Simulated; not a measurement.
# Structure: 1T-VSeTe monolayer

1T-VSeTe monolayer; a = 3.429 Å in the plane. The picture shows the structure after relaxing cell and atoms with PBE with D3(BJ) dispersion.

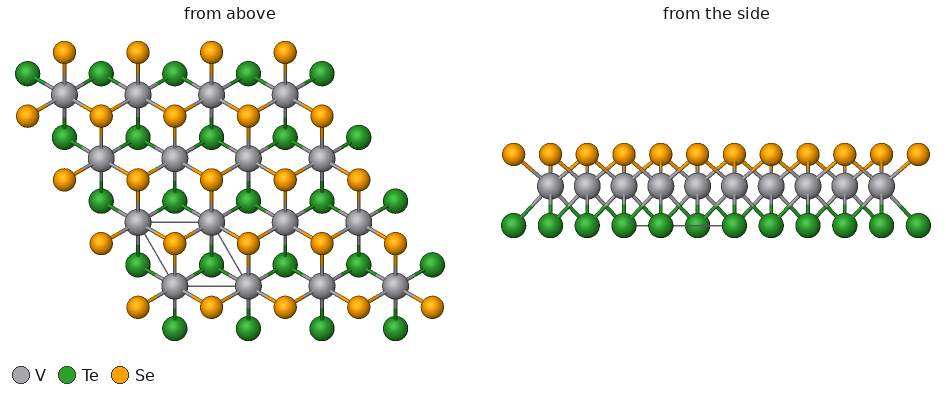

From bottom to top the planes hold Te, V, Se, and the layer measures 3.32 Å from the lowest to the highest nuclei. Around each V lie three Se and three Te, at the corners of a distorted octahedron, three at 2.47 Å and three at 2.70 Å. Seen from above, the upper and lower neighbours of V show at different places, turned by about 60°, which tells the octahedron from a prism.

Run time: 2.2 min on 2 threads of Arm Neoverse V2, shared host (cell relaxation, PBE-D3(BJ), spin-polarised, VTeSe, 3 atoms, k-mesh 12×12×1, cutoff 420 eV).
